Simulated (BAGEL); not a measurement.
# C4H4Cl+ (SMILES C[c+]1cc1Cl) at B3LYP/6-31G(d) (density fitting with qzvpp-jkfit, spherical functions)

Aim: the energy change on altering one bond length of C4H4Cl+ at B3LYP/6-31G* (density fitting with qzvpp-jkfit, spherical functions), from 2 runs. 

The results are computed with BAGEL 1.2.2.

1 further run of the same task is left out (set aside as unsound or not needed).

## Step 1: The molecule

The species is C4H4Cl+ (9 atoms), meant as a singlet with charge +1. As SMILES, `C[c+]1cc1Cl`. The coordinates come from a GFN2-xTB relaxation.

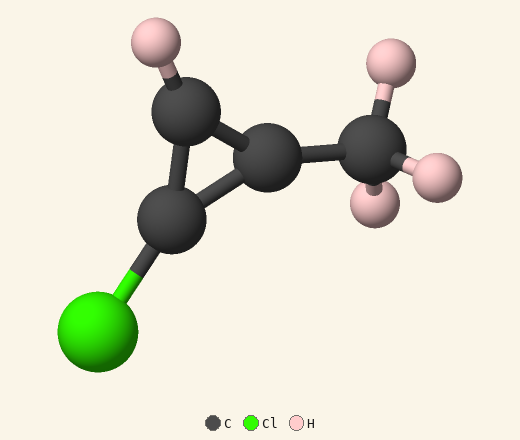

The structure, seen from a chosen angle (carbon dark grey, chlorine green, hydrogen pink).

## Step 2: The energy at B3LYP/6-31G(d) (density fitting with qzvpp-jkfit, spherical functions)

calc.json

```json
{ "bagel": [

{
  "title": "molecule",
  "basis": "6-31gs.json",
  "df_basis": "qzvpp-jkfit",
  "angstrom": "true",
  "geometry": [
    { "atom": "C", "xyz": [   -0.865010,   -0.715350,   -0.768040 ] },
    { "atom": "C", "xyz": [    0.035870,   -0.001080,    0.084350 ] },
    { "atom": "C", "xyz": [    0.570120,    0.239710,    1.337260 ] },
    { "atom": "C", "xyz": [    1.035100,    0.981820,    0.261590 ] },
    { "atom": "Cl", "xyz": [    2.017740,    2.124950,   -0.333460 ] },
    { "atom": "H", "xyz": [   -1.815720,   -0.169800,   -0.795420 ] },
    { "atom": "H", "xyz": [   -0.498510,   -0.763590,   -1.793310 ] },
    { "atom": "H", "xyz": [   -1.083020,   -1.708770,   -0.374690 ] },
    { "atom": "H", "xyz": [    0.603440,    0.012100,    2.381730 ] }
  ]
},
{
  "title": "ks",
  "xc_func": "b3lyp",
  "charge": 1
},
{
  "title": "print",
  "file": "orbitals.molden",
  "orbitals": "true"
}

]}
```

The basis set 6-31G* is read from a file made from the Basis Set Exchange's data (not shown).

Run with:

```console
BAGEL_NUM_THREADS=1 BAGEL calc.json > calc.out
```

What it wrote:

```text
* using 1 threads per process

  ===============================================================
  ===============================================================

  *** Geometry ***

  { "atom" : "C", "xyz" : [     -1.634632,     -1.351816,     -1.451385 ] },
  { "atom" : "C", "xyz" : [      0.067784,     -0.002041,      0.159398 ] },
  { "atom" : "C", "xyz" : [      1.077371,      0.452986,      2.527055 ] },
  { "atom" : "C", "xyz" : [      1.956056,      1.855371,      0.494333 ] },
  { "atom" : "Cl", "xyz" : [      3.812976,      4.015574,     -0.630148 ] },
  { "atom" : "H", "xyz" : [     -3.431214,     -0.320875,     -1.503126 ] },
  { "atom" : "H", "xyz" : [     -0.942047,     -1.442976,     -3.388865 ] },
  { "atom" : "H", "xyz" : [     -2.046611,     -3.229107,     -0.708061 ] },
  { "atom" : "H", "xyz" : [      1.140336,      0.022866,      4.500817 ] },

  Number of auxiliary basis functions:      500

  Since a DF basis is specified, we compute 2- and 3-index integrals:
    o Being stored without compression. Storage requirement is 0.027 GB

  Number of basis functions:       82
  Number of electrons      :       45

    * METHOD: MOLECULE                             0.28

  *** Kohn-Sham DFT ***

    * Removing 17185 points whose weight is below 1.00e-10
    * Grid points: 116969

  === Nuclear Repulsion ===
   187.1840470879

       - DIIS with orbital gradients will be used.

  === KS iteration (b3lyp / 6-31gs.json) ===
      0       -556.66736564          0.14947972           0.39
      1       -405.55920003          0.25522944           0.38
      2       -486.27830578          0.16478775           0.38
      3       -575.11065002          0.15617445           0.38
      4       -600.01641611          0.09858973           0.37
      5       -611.39956655          0.06623670           0.38
      6       -614.13798533          0.03216112           0.38
      7       -614.21414653          0.02142159           0.38
      8       -614.62859580          0.00749421           0.38
      9       -614.63635770          0.00716217           0.38
     10       -614.66023351          0.00144995           0.38
     11       -614.66113700          0.00035109           0.38
     12       -614.66118702          0.00017592           0.38
     13       -614.66119783          0.00005374           0.38
     14       -614.66119940          0.00001259           0.38
     15       -614.66119950          0.00000390           0.38
     16       -614.66119951          0.00000227           0.41
     17       -614.66119951          0.00000043           0.40
     18       -614.66119951          0.00000015           0.40
     19       -614.66119951          0.00000002           0.39
     20       -614.66119951          0.00000002           0.38
     21       -614.66119951          0.00000001           0.39
    * SCF iteration converged.

    * Permanent dipole moment:
           (    0.802108,     0.874932,    -0.532997) a.u.

    * METHOD: KS                                   8.94

    * METHOD: PRINT                                0.01

  ===============================================================
```

Wall time 9.6 s (1 thread of Arm Neoverse V2, shared host); peak memory 0.46 GiB.

## Step 3: The distorted shape at the same level

job.json

```json
{ "bagel" : [

{
  "title" : "molecule",
  "basis" : "6-31gs.json",
  "df_basis" : "qzvpp-jkfit",
  "angstrom" : "true",
  "geometry" : [
    { "atom" : "C", "xyz" : [      -0.756008,      -0.218651,      -0.964710 ] },
    { "atom" : "C", "xyz" : [       0.144872,       0.495619,      -0.112320 ] },
    { "atom" : "C", "xyz" : [       0.679122,       0.736409,       1.140590 ] },
    { "atom" : "C", "xyz" : [       1.144102,       1.478519,       0.064920 ] },
    { "atom" : "Cl", "xyz" : [       2.126742,       2.621649,      -0.530130 ] },
    { "atom" : "H", "xyz" : [      -1.706718,       0.326899,      -0.992090 ] },
    { "atom" : "H", "xyz" : [      -0.389508,      -0.266891,      -1.989980 ] },
    { "atom" : "H", "xyz" : [      -1.083020,      -1.708770,      -0.374690 ] },
    { "atom" : "H", "xyz" : [       0.712442,       0.508799,       2.185060 ] }
  ]
},

{ "title" : "ks", "xc_func" : "b3lyp", "charge" : 1 },

{ "title" : "print", "file" : "orbitals.molden", "orbitals" : "true" }

]}
```

The basis set 6-31G* is read from a file made from the Basis Set Exchange's data (not shown).

Run with:

```console
BAGEL_NUM_THREADS=1 BAGEL job.json > job.out
```

What it wrote:

```text
* using 1 threads per process

  ===============================================================
  ===============================================================

  *** Geometry ***

  { "atom" : "C", "xyz" : [     -1.428648,     -0.413191,     -1.823038 ] },
  { "atom" : "C", "xyz" : [      0.273768,      0.936584,     -0.212254 ] },
  { "atom" : "C", "xyz" : [      1.283355,      1.391611,      2.155403 ] },
  { "atom" : "C", "xyz" : [      2.162039,      2.793996,      0.122681 ] },
  { "atom" : "Cl", "xyz" : [      4.018960,      4.954199,     -1.001801 ] },
  { "atom" : "H", "xyz" : [     -3.225230,      0.617750,     -1.874778 ] },
  { "atom" : "H", "xyz" : [     -0.736063,     -0.504351,     -3.760517 ] },
  { "atom" : "H", "xyz" : [     -2.046611,     -3.229107,     -0.708061 ] },
  { "atom" : "H", "xyz" : [      1.346320,      0.961491,      4.129165 ] },

  Number of auxiliary basis functions:      500

  Since a DF basis is specified, we compute 2- and 3-index integrals:
    o Being stored without compression. Storage requirement is 0.027 GB

  Number of basis functions:       82
  Number of electrons      :       45

    * METHOD: MOLECULE                             0.26

  *** Kohn-Sham DFT ***

    * Removing 16563 points whose weight is below 1.00e-10
    * Grid points: 117591

  === Nuclear Repulsion ===
   185.4701848471

       - DIIS with orbital gradients will be used.

  === KS iteration (b3lyp / 6-31gs.json) ===
      0       -555.76927011          0.15774774           0.41
      1       -408.06836052          0.26094714           0.39
      2       -487.39826685          0.16474034           0.39
      3       -574.01262910          0.15651112           0.40
      4       -599.90512244          0.09664125           0.39
      5       -611.32940863          0.06680241           0.39
      6       -614.02126273          0.03437954           0.39
      7       -611.89219195          0.04435553           0.40
      8       -614.54267527          0.00697844           0.39
      9       -614.57242447          0.00499163           0.39
     10       -614.58312523          0.00251671           0.39
     11       -614.58573450          0.00068391           0.38
     12       -614.58572187          0.00073577           0.38
     13       -614.58598749          0.00014037           0.38
     14       -614.58600012          0.00003209           0.38
     15       -614.58600060          0.00001215           0.38
     16       -614.58600067          0.00000336           0.38
     17       -614.58600067          0.00000267           0.37
     18       -614.58600068          0.00000061           0.38
     19       -614.58600068          0.00000041           0.38
     20       -614.58600068          0.00000009           0.38
     21       -614.58600068          0.00000003           0.39
     22       -614.58600068          0.00000002           0.39
     23       -614.58600068          0.00000000           0.39
    * SCF iteration converged.

    * Permanent dipole moment:
           (    0.808144,     0.897020,    -0.536067) a.u.

    * METHOD: KS                                   9.81

    * METHOD: PRINT                                0.01

  ===============================================================
```

It took 11 s on 1 thread of Arm Neoverse V2, shared host; peak memory 0.46 GiB.

## Step 4: Summary of results

At B3LYP/6-31G* (density fitting with qzvpp-jkfit, spherical functions):

| quantity | value |
| --- | --- |
| first shape: total energy | -614.66120 Eh |
| first shape: HOMO energy | -14.15 eV |
| first shape: LUMO energy | -7.08 eV |
| first shape: HOMO–LUMO gap | 7.07 eV |
| distorted shape: total energy | -614.58600 Eh |
| distorted shape: HOMO energy | -13.75 eV |
| distorted shape: LUMO energy | -7.11 eV |
| distorted shape: HOMO–LUMO gap | 6.64 eV |
| energy change with the C1–H8 bond stretched from 1.090 to 1.636 Å | 2.046 eV |

**Reading.** With the C1–H8 bond stretched from 1.090 to 1.636 Å the energy rises by 2.05 eV (197 kJ/mol). The first shape isn't relaxed at this level, so the change isn't measured from a minimum.
